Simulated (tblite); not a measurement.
# Run report: C2H7BO4Si, geometry relaxation (part 1 of 3)

System: C2H7BO4Si, SMILES CC(=O)O[SiH2]B(O)O.
Method: GFN2-xTB geometry optimisation, gas phase (tblite 0.8.0).

It belongs to a series of runs on one base structure; here: H on Si replaced by B(OH)2.

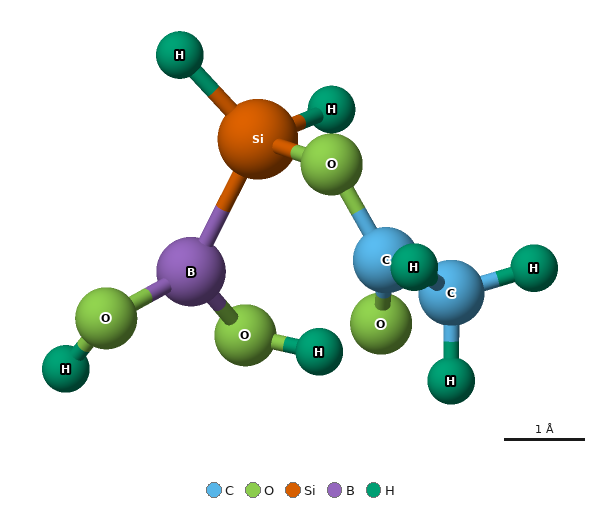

Figure 1. The input geometry (ball-and-stick view, seen at a tilt).

### The input
```
{"job": {"kind": "relax", "xc": "GFN2-xTB", "basis": "xTB"}, "charge": 0, "multiplicity": 1}
C      2.658800    -0.472600     0.028200
C      1.242500     0.025700    -0.114900
O      0.523500    -0.499900    -1.012400
O      0.727600     1.015600     0.711000
Si    -0.940100     1.463600     0.430300
B     -1.965300    -0.155400     0.014100
O     -2.216600    -1.144500     1.038600
O     -2.156300    -0.508200    -1.384000
H      3.346800     0.083600    -0.615800
H      2.618700    -1.506200    -0.373600
H      2.965900    -0.507200     1.086400
H     -1.523200     2.194800     1.552200
H     -0.994400     2.292200    -0.775700
H     -2.994800    -1.714600     0.751700
H     -1.297300    -0.558800    -1.875100
```

The first line tells a small driver script what to run in tblite; the rest is the geometry in Å.

Run on 1 CPU thread, shared host.

Run as:
```bash
OMP_NUM_THREADS=1 python <driver script> task.json out
```

### The program's output
```
step      E/eV     max force
  0    -739.37368    3.738
  1    -739.82305    3.282
  2    -740.05024    1.211
  3    -740.15507    0.996
  4    -740.29168    0.913
  5    -740.35005    0.853
  6    -740.45524    1.118
  7    -740.51537    0.938
  8    -740.59048    0.755
  9    -740.64430    0.659
 10    -740.68007    0.420
 11    -740.69796    0.427
 12    -740.70730    0.424
 13    -740.71815    0.274
 14    -740.73318    0.236
 15    -740.74239    0.299
 16    -740.75485    0.308
 17    -740.76370    0.261
 18    -740.77152    0.215
 19    -740.77773    0.260
 20    -740.78390    0.241
 21    -740.79022    0.237
 22    -740.79517    0.148
 23    -740.79739    0.099
 24    -740.79876    0.088
 25    -740.80036    0.092
 26    -740.80226    0.093
 27    -740.80455    0.081
 28    -740.80652    0.111
 29    -740.80786    0.112
 30    -740.80899    0.095
 31    -740.81030    0.076
 32    -740.81156    0.073
 33    -740.81252    0.072
 34    -740.81312    0.056
 35    -740.81359    0.046
 36    -740.81417    0.063
 37    -740.81494    0.071
 38    -740.81579    0.079
 39    -740.81657    0.069
 40    -740.81728    0.061
 41    -740.81799    0.077
 42    -740.81882    0.090
 43    -740.81995    0.100
 44    -740.82125    0.110
 45    -740.82255    0.108
 46    -740.82378    0.109
 47    -740.82495    0.089
 48    -740.82620    0.096
 49    -740.82750    0.089
 50    -740.82866    0.105
 51    -740.82977    0.111
 52    -740.83113    0.107
 53    -740.83314    0.127
 54    -740.83654    0.201
 55    -740.84241    0.295
 56    -740.84542    0.381
 57    -740.85731    0.269
 58    -740.86464    0.203
 59    -740.87247    0.424
 60    -740.87523    0.264
 61    -740.87885    0.248
 62    -740.88231    0.245
 63    -740.88521    0.195
 64    -740.88844    0.140
 65    -740.89086    0.152
 66    -740.89460    0.143
 67    -740.89668    0.103
 68    -740.89804    0.103
 69    -740.89877    0.059
 70    -740.89923    0.057
 71    -740.89967    0.072
 72    -740.90012    0.060
 73    -740.90071    0.042
 74    -740.90097    0.059
 75    -740.90153    0.089
 76    -740.90212    0.086
 77    -740.90282    0.060
 78    -740.90332    0.049
 79    -740.90371    0.056
 80    -740.90417    0.081
 81    -740.90490    0.093
 82    -740.90590    0.081
 83    -740.90678    0.091
 84    -740.90752    0.101
 85    -740.90792    0.062
 86    -740.90841    0.045
 87    -740.90882    0.058
 88    -740.90962    0.066
 89    -740.91063    0.075
 90    -740.91179    0.085
 91    -740.91298    0.106
 92    -740.91403    0.127
 93    -740.91538    0.111
 94    -740.91684    0.083
 95    -740.91830    0.073
 96    -740.91906    0.091
 97    -740.92024    0.115
 98    -740.92164    0.158
 99    -740.92321    0.221
100    -740.92365    0.154
101    -740.92484    0.293
102    -740.92562    0.074
103    -740.92610    0.053
104    -740.92692    0.065
105    -740.92725    0.061
106    -740.92768    0.057
107    -740.92809    0.042
108    -740.92837    0.037
109    -740.92848    0.089
110    -740.92864    0.037
111    -740.92871    0.022
112    -740.92878    0.028
113    -740.92889    0.027
114    -740.92903    0.033
115    -740.92927    0.040
116    -740.92961    0.045
117    -740.92995    0.041
118    -740.93018    0.031
119    -740.93030    0.035
120    -740.93036    0.032
121    -740.93043    0.037
122    -740.93050    0.035
123    -740.93057    0.057
124    -740.93063    0.035
125    -740.93066    0.025
126    -740.93069    0.019
127    -740.93072    0.012
128    -740.93075    0.013
129    -740.93079    0.021
130    -740.93083    0.026
131    -740.93088    0.024
132    -740.93092    0.014
133    -740.93094    0.024
134    -740.93096    0.021
135    -740.93097    0.007
```

### Trajectory as extended XYZ (Å, eV, eV/Å), 32 of the 136 frames kept, from step=0 to step=135
```
15
Properties=species:S:1:pos:R:3:forces:R:3 step=0 energy=-739.37368
C     2.6588   -0.4726    0.0282   -0.5320  -0.4860   0.3970
C     1.2425    0.0257   -0.1149   -2.6270  -0.0600  -1.3630
O     0.5235   -0.4999   -1.0124    1.9490   1.8650   2.5870
O     0.7276    1.0156    0.7110    0.4770  -1.6270  -1.7600
Si   -0.9401    1.4636    0.4303    0.0450  -0.5550  -0.1110
B    -1.9653   -0.1554    0.0141    0.5220  -2.6860  -0.4800
O    -2.2166   -1.1445    1.0386   -1.9020   1.2230  -2.4760
O    -2.1563   -0.5082   -1.3840    0.5810  -0.0720   1.5940
H     3.3468    0.0836   -0.6158   -0.1860   0.1020   0.4260
H     2.6187   -1.5062   -0.3736    0.1630   0.5200   0.2780
H     2.9659   -0.5072    1.0864    0.0400   0.2870  -0.5910
H    -1.5232    2.1948    1.5522    0.6090   0.1790   0.2160
H    -0.9944    2.2922   -0.7757    0.3930   0.3070   0.0250
H    -2.9948   -1.7146    0.7517    1.6740   0.6030   0.4680
H    -1.2973   -0.5588   -1.8751   -1.2060   0.4000   0.7900
15
Properties=species:S:1:pos:R:3:forces:R:3 step=4 energy=-740.29168
C     2.6197   -0.4701    0.0441    0.1170  -0.3190   0.1690
C     1.2214    0.0274   -0.1259   -0.8280   0.3360  -0.1850
O     0.5264   -0.4557   -1.0017    0.1900   0.0550  -0.0830
O     0.7317    0.9816    0.6491    0.1630  -0.0760  -0.0690
Si   -0.9530    1.3992    0.4118    0.4050   0.4120   0.0310
B    -1.8653   -0.2535   -0.0298   -0.4250  -0.3440   0.4700
O    -2.3280   -1.0357    0.9615   -0.5250  -0.0310   0.3810
O    -2.1659   -0.5651   -1.3106   -0.0680  -0.6680  -0.4670
H     3.3132    0.0925   -0.5661    0.0330   0.3590  -0.0640
H     2.6271   -1.4853   -0.3532    0.0210  -0.0360   0.0780
H     2.9728   -0.4796    1.0651   -0.0670   0.1800   0.2250
H    -1.4432    2.2011    1.5624    0.6030  -0.2250  -0.1570
H    -0.9508    2.3132   -0.7595    0.2290  -0.0150   0.2100
H    -2.9423   -1.7500    0.7499    0.3190   0.0830  -0.1530
H    -1.3683   -0.5122   -1.8360   -0.1680   0.2910  -0.3860
15
Properties=species:S:1:pos:R:3:forces:R:3 step=9 energy=-740.64430
C     2.5942   -0.4637    0.0725    0.0820   0.0770  -0.0390
C     1.1904    0.0350   -0.1622    0.2770  -0.2050  -0.1450
O     0.5208   -0.4134   -1.0717    0.1940   0.1790   0.0640
O     0.7429    0.9803    0.6214   -0.0690  -0.1330   0.0850
Si   -0.9069    1.3670    0.3769   -0.3740  -0.1910  -0.0910
B    -1.9234   -0.3191   -0.0147    0.0530   0.6180  -0.2220
O    -2.5015   -0.9732    1.0150    0.2500   0.1100  -0.2060
O    -2.1275   -0.7765   -1.2888    0.1800   0.0280   0.4110
H     3.2607    0.1674   -0.5210   -0.0270  -0.0990   0.0140
H     2.6431   -1.4855   -0.3107    0.1160   0.1700   0.1080
H     2.9338   -0.4133    1.1070   -0.2930   0.0230  -0.0860
H    -1.2026    2.1576    1.5635    0.2090  -0.0440   0.1850
H    -0.8463    2.3437   -0.7169    0.0510   0.0240  -0.1580
H    -2.8817   -1.7900    0.7096   -0.3960  -0.4160   0.0700
H    -1.5005   -0.4084   -1.9187   -0.2530  -0.1420   0.0110
15
Properties=species:S:1:pos:R:3:forces:R:3 step=13 energy=-740.71815
C     2.6003   -0.4536    0.0744   -0.0320   0.0500   0.0110
C     1.2045    0.0319   -0.1742   -0.0970   0.0670  -0.0120
O     0.5434   -0.3906   -1.0967    0.0610   0.0270  -0.2190
O     0.7312    0.9548    0.6270   -0.1460  -0.1430   0.0440
Si   -0.9221    1.3629    0.3649    0.1190   0.1890   0.0570
B    -1.9574   -0.2752   -0.0197    0.0510  -0.2230   0.0610
O    -2.5150   -0.9748    0.9965   -0.0800  -0.1170   0.0150
O    -2.0902   -0.8165   -1.2512   -0.1410   0.0830  -0.2200
H     3.2584    0.1770   -0.5178    0.1530   0.0000   0.0120
H     2.6657   -1.4739   -0.2912    0.1130  -0.0250   0.0080
H     2.8868   -0.3943    1.1168   -0.0440   0.0670   0.0870
H    -1.1236    2.1363    1.5849    0.0910  -0.0280   0.1060
H    -0.8200    2.3480   -0.7279   -0.0020  -0.0390  -0.0580
H    -2.9024   -1.8146    0.7181    0.0270   0.2350   0.0790
H    -1.5642   -0.4095   -1.9427   -0.0720  -0.1420   0.0310
15
Properties=species:S:1:pos:R:3:forces:R:3 step=17 energy=-740.76370
C     2.6006   -0.4331    0.0819    0.0360  -0.0170   0.0080
C     1.1987    0.0323   -0.2057    0.1100  -0.1010  -0.1460
O     0.5815   -0.3513   -1.1753    0.0350   0.1220  -0.0450
O     0.6885    0.8915    0.6412    0.1040  -0.0920  -0.0670
Si   -0.9225    1.3839    0.3674   -0.0960  -0.2410   0.0320
B    -1.9583   -0.2904   -0.0216   -0.0800   0.1150  -0.0180
O    -2.5373   -0.9688    0.9970    0.1360   0.1190   0.1220
O    -2.1177   -0.8374   -1.2511   -0.1230   0.0360   0.0610
H     3.2895    0.1834   -0.4984   -0.0360   0.0230   0.1310
H     2.7145   -1.4592   -0.2654   -0.0300   0.0450   0.0620
H     2.8329   -0.3546    1.1402    0.0040   0.0540  -0.0530
H    -1.0229    2.1122    1.6341   -0.0530  -0.0080  -0.0850
H    -0.7939    2.3440   -0.7514   -0.0320  -0.0440   0.0970
H    -2.9294   -1.8048    0.7363   -0.0710   0.0090  -0.0220
H    -1.6287   -0.4397   -1.9679    0.0960  -0.0200  -0.0780
15
Properties=species:S:1:pos:R:3:forces:R:3 step=22 energy=-740.79517
C     2.6098   -0.4264    0.0846    0.0110  -0.0070  -0.0070
C     1.2149    0.0241   -0.2520    0.0190   0.0390   0.0030
O     0.6216   -0.3029   -1.2557    0.0970   0.0230  -0.0070
O     0.6788    0.8269    0.6350    0.0110   0.0160  -0.0350
Si   -0.9230    1.3473    0.3783    0.0960   0.0460   0.0020
B    -1.9791   -0.2768   -0.0256   -0.0250  -0.0850  -0.0270
O    -2.5122   -0.9552    1.0158   -0.1230  -0.0190  -0.0270
O    -2.1738   -0.8152   -1.2552    0.0620  -0.0070  -0.0460
H     3.3168    0.1971   -0.4596   -0.0020   0.0110  -0.0390
H     2.7427   -1.4552   -0.2377    0.0400  -0.0150   0.0170
H     2.8028   -0.3182    1.1478   -0.0540  -0.0300  -0.0060
H    -1.0024    2.0929    1.6349   -0.0550  -0.0470  -0.0370
H    -0.8010    2.3154   -0.7287   -0.0030   0.0230   0.0280
H    -2.9619   -1.7654    0.7573    0.0040   0.0370   0.0580
H    -1.6385   -0.4803   -1.9781   -0.0800   0.0170   0.1230
15
Properties=species:S:1:pos:R:3:forces:R:3 step=26 energy=-740.80226
C     2.6145   -0.4230    0.0867    0.0360   0.0010   0.0010
C     1.2274    0.0264   -0.2710    0.0220  -0.0050  -0.0220
O     0.6528   -0.2777   -1.2912    0.0160   0.0070  -0.0350
O     0.6802    0.8091    0.6260    0.0160   0.0200   0.0040
Si   -0.9128    1.3360    0.3748   -0.0580  -0.0310  -0.0520
B    -1.9907   -0.2842   -0.0278    0.0160   0.0280   0.0560
O    -2.5434   -0.9408    1.0170   -0.0080   0.0240   0.0330
O    -2.1774   -0.8378   -1.2497   -0.0280  -0.0170   0.0440
H     3.3197    0.2085   -0.4503    0.0510  -0.0250  -0.0120
H     2.7636   -1.4537   -0.2207    0.0280  -0.0050  -0.0230
H     2.7757   -0.3063    1.1531    0.0220  -0.0210   0.0240
H    -0.9787    2.0723    1.6329   -0.0820  -0.0100   0.0420
H    -0.7906    2.3178   -0.7164   -0.0100   0.0350  -0.0210
H    -2.9746   -1.7623    0.7718   -0.0800  -0.0290   0.0220
H    -1.6702   -0.4763   -1.9740    0.0570   0.0270  -0.0590
15
Properties=species:S:1:pos:R:3:forces:R:3 step=30 energy=-740.80899
C     2.6310   -0.4240    0.0847   -0.0140  -0.0030   0.0050
C     1.2484    0.0307   -0.2880   -0.0140   0.0200  -0.0050
O     0.6901   -0.2580   -1.3213   -0.0320   0.0080  -0.0120
O     0.6874    0.8013    0.6151   -0.0340   0.0210  -0.0360
Si   -0.9114    1.3252    0.3689   -0.0100   0.0250   0.0150
B    -1.9957   -0.2884   -0.0200   -0.0220  -0.0190  -0.0110
O    -2.5572   -0.9336    1.0273   -0.0280  -0.0050  -0.0060
O    -2.1924   -0.8303   -1.2477    0.0760  -0.0170   0.0000
H     3.3427    0.2029   -0.4505    0.0450  -0.0230   0.0650
H     2.7860   -1.4559   -0.2180   -0.0120   0.0060  -0.0340
H     2.7671   -0.3128    1.1556    0.0930   0.0170  -0.0060
H    -1.0253    2.0540    1.6320    0.0130  -0.0480  -0.0070
H    -0.8023    2.3244   -0.7105    0.0020  -0.0120   0.0020
H    -3.0106   -1.7493    0.7978   -0.0310   0.0420   0.0010
H    -1.6623   -0.4782   -1.9642   -0.0340  -0.0120   0.0310
15
Properties=species:S:1:pos:R:3:forces:R:3 step=35 energy=-740.81359
C     2.6380   -0.4224    0.0854    0.0130   0.0220  -0.0160
C     1.2582    0.0385   -0.3032    0.0110   0.0170   0.0210
O     0.7093   -0.2408   -1.3442    0.0250  -0.0170   0.0070
O     0.6848    0.8012    0.5991    0.0000   0.0110   0.0210
Si   -0.9165    1.3207    0.3635    0.0120  -0.0180  -0.0100
B    -2.0051   -0.2938   -0.0155    0.0100   0.0100  -0.0050
O    -2.5845   -0.9225    1.0323   -0.0040   0.0210  -0.0060
O    -2.1801   -0.8500   -1.2387   -0.0220  -0.0270   0.0060
H     3.3669    0.1977   -0.4324    0.0160   0.0300  -0.0260
H     2.7962   -1.4524   -0.2223   -0.0440  -0.0040  -0.0090
H     2.7805   -0.3107    1.1559   -0.0170  -0.0210   0.0010
H    -1.0323    2.0265    1.6362    0.0170   0.0000   0.0310
H    -0.8026    2.3290   -0.7070   -0.0260  -0.0180   0.0070
H    -3.0437   -1.7369    0.8115   -0.0250   0.0240  -0.0160
H    -1.6735   -0.4763   -1.9595    0.0340  -0.0310  -0.0060
15
Properties=species:S:1:pos:R:3:forces:R:3 step=39 energy=-740.81657
C     2.6504   -0.4125    0.0803    0.0110  -0.0180   0.0280
C     1.2740    0.0508   -0.3127    0.0140   0.0070   0.0100
O     0.7394   -0.2281   -1.3604   -0.0590   0.0130  -0.0340
O     0.6848    0.7965    0.5934    0.0240   0.0310   0.0200
Si   -0.9174    1.3116    0.3655    0.0100  -0.0140   0.0090
B    -2.0102   -0.2972   -0.0167    0.0040  -0.0130   0.0080
O    -2.6025   -0.9056    1.0352   -0.0440   0.0150  -0.0150
O    -2.1837   -0.8663   -1.2352    0.0280   0.0310   0.0060
H     3.3940    0.2018   -0.4239   -0.0240  -0.0030  -0.0370
H     2.7877   -1.4451   -0.2280    0.0270  -0.0030  -0.0450
H     2.7831   -0.3162    1.1519    0.0010   0.0140   0.0640
H    -1.0344    2.0015    1.6494    0.0230  -0.0090  -0.0170
H    -0.8181    2.3227   -0.7028   -0.0130   0.0050   0.0140
H    -3.0841   -1.7077    0.8182   -0.0130   0.0000  -0.0060
H    -1.6672   -0.4981   -1.9529    0.0110  -0.0560  -0.0030
15
Properties=species:S:1:pos:R:3:forces:R:3 step=44 energy=-740.82125
C     2.6611   -0.4075    0.0804   -0.0400  -0.0020  -0.0590
C     1.2885    0.0690   -0.3126   -0.0530  -0.0130   0.0130
O     0.7450   -0.2137   -1.3567    0.0210   0.0310   0.0450
O     0.7045    0.8199    0.5915   -0.0220   0.0060  -0.0070
Si   -0.9120    1.2982    0.3699    0.0350   0.0150  -0.0130
B    -2.0085   -0.3057   -0.0142   -0.0120   0.0260   0.0070
O    -2.6526   -0.8763    1.0289    0.0040  -0.0200  -0.0080
O    -2.1660   -0.8897   -1.2262   -0.0170  -0.0320   0.0020
H     3.4042    0.2034   -0.4300   -0.0040   0.0100   0.0380
H     2.7779   -1.4332   -0.2584    0.0750  -0.0310   0.0460
H     2.7983   -0.3270    1.1566   -0.0090  -0.0060  -0.1090
H    -1.0245    1.9726    1.6590   -0.0020   0.0310   0.0340
H    -0.8443    2.3200   -0.6909    0.0010   0.0020   0.0150
H    -3.1348   -1.6780    0.8116   -0.0390   0.0070  -0.0070
H    -1.6412   -0.5440   -1.9478    0.0620  -0.0230   0.0020
15
Properties=species:S:1:pos:R:3:forces:R:3 step=48 energy=-740.82620
C     2.6705   -0.4026    0.0668    0.0480  -0.0160  -0.0030
C     1.3030    0.0864   -0.3203    0.0220  -0.0070  -0.0250
O     0.7639   -0.1779   -1.3701   -0.0770  -0.0220  -0.0530
O     0.7193    0.8298    0.5892    0.0030  -0.0300   0.0160
Si   -0.9025    1.2837    0.3788   -0.0720   0.0070   0.0300
B    -2.0145   -0.3106   -0.0118   -0.0170  -0.0390  -0.0190
O    -2.7043   -0.8452    1.0223    0.0010   0.0210  -0.0080
O    -2.1601   -0.9139   -1.2179    0.0410  -0.0270   0.0160
H     3.4247    0.2091   -0.4222    0.0000   0.0630  -0.0360
H     2.7982   -1.4253   -0.2761    0.0060  -0.0350   0.0040
H     2.8035   -0.3335    1.1408   -0.0050  -0.0080   0.0420
H    -1.0136    1.9403    1.6797   -0.0040   0.0240  -0.0010
H    -0.8763    2.3143   -0.6725    0.0350   0.0330   0.0020
H    -3.2159   -1.6304    0.8109   -0.0070   0.0200  -0.0330
H    -1.6002   -0.6164   -1.9364    0.0270   0.0170   0.0680
15
Properties=species:S:1:pos:R:3:forces:R:3 step=52 energy=-740.83113
C     2.6788   -0.4038    0.0507   -0.0500   0.0520   0.0070
C     1.3052    0.0968   -0.3190   -0.0460  -0.0380  -0.0200
O     0.7412   -0.1683   -1.3578    0.0540  -0.0450   0.0100
O     0.7360    0.8507    0.5920   -0.0590  -0.0850  -0.0270
Si   -0.9055    1.2787    0.3902    0.0640   0.0020  -0.0130
B    -2.0155   -0.3208   -0.0115    0.0150   0.0370   0.0500
O    -2.7546   -0.8173    1.0075   -0.0170  -0.0060  -0.0070
O    -2.1273   -0.9515   -1.2055    0.0380   0.0040   0.0200
H     3.4233    0.2280   -0.4330   -0.0250  -0.0440  -0.0090
H     2.8071   -1.4271   -0.2982   -0.0080   0.0910  -0.0330
H     2.8191   -0.3501    1.1267   -0.0230   0.0170  -0.0170
H    -1.0055    1.9326    1.6940   -0.0250   0.0060  -0.0060
H    -0.8920    2.3219   -0.6538    0.0300  -0.0160   0.0350
H    -3.2722   -1.5962    0.7865   -0.0070   0.0190  -0.0090
H    -1.5424   -0.6655   -1.9078    0.0580   0.0060   0.0180
15
Properties=species:S:1:pos:R:3:forces:R:3 step=57 energy=-740.85731
C     2.6881   -0.3581   -0.0126   -0.0180  -0.1460  -0.0930
C     1.2937    0.0878   -0.3689   -0.0280  -0.0500   0.1740
O     0.7129   -0.1607   -1.4010    0.2190  -0.0920  -0.1270
O     0.7192    0.7706    0.5876   -0.0080   0.1670   0.1600
Si   -0.9048    1.2487    0.4491   -0.1320  -0.0680  -0.0010
B    -2.0231   -0.3394    0.0164   -0.0360   0.0150  -0.0230
O    -2.9600   -0.6823    0.9274   -0.1460   0.0950   0.0920
O    -1.9589   -1.0958   -1.1076   -0.0220   0.1040   0.0960
H     3.4160    0.3032   -0.4753   -0.0160   0.1110   0.0600
H     2.8680   -1.3543   -0.3956   -0.0220  -0.1800  -0.1630
H     2.8164   -0.3692    1.0667   -0.0150   0.1840  -0.0500
H    -0.9775    1.9013    1.7556    0.0080  -0.0720   0.0360
H    -0.8974    2.3381   -0.5384    0.0300   0.0140  -0.0850
H    -3.5355   -1.4109    0.6830    0.0720  -0.0720  -0.0290
H    -1.2615   -0.8710   -1.7253    0.1120  -0.0110  -0.0470
15
Properties=species:S:1:pos:R:3:forces:R:3 step=61 energy=-740.87885
C     2.6876   -0.3577   -0.0428    0.0310  -0.0380   0.0070
C     1.2834    0.0816   -0.3558    0.0690   0.0070  -0.0230
O     0.7123   -0.1875   -1.3903    0.0180   0.0180   0.0220
O     0.7176    0.7791    0.5984    0.0370  -0.0580  -0.0860
Si   -0.9168    1.2399    0.4683   -0.0350   0.0630   0.0120
B    -2.0275   -0.3424    0.0284   -0.0700   0.0440   0.0120
O    -3.0383   -0.6261    0.8855   -0.0410   0.0320  -0.0720
O    -1.8841   -1.1329   -1.0608    0.0650   0.0290  -0.0890
H     3.3984    0.3342   -0.4943   -0.0760   0.0100   0.0270
H     2.8646   -1.3447   -0.4620   -0.0020   0.0010  -0.0320
H     2.8326   -0.3708    1.0322    0.0500   0.0330   0.0330
H    -0.9853    1.8887    1.7746    0.0040  -0.0580   0.0830
H    -0.9021    2.3432   -0.5060    0.0080  -0.0120  -0.0820
H    -3.6057   -1.3594    0.6339    0.0760  -0.0430  -0.0170
H    -1.1412   -0.9373   -1.6484   -0.1350  -0.0260   0.2060
```

Timing: the GFN2-xTB geometry optimisation behind this (15 atoms in its input) took 0.71 s of wall time on one thread of Arm Neoverse V2, with a peak memory of 0.18 GiB. The machine was shared with other jobs.
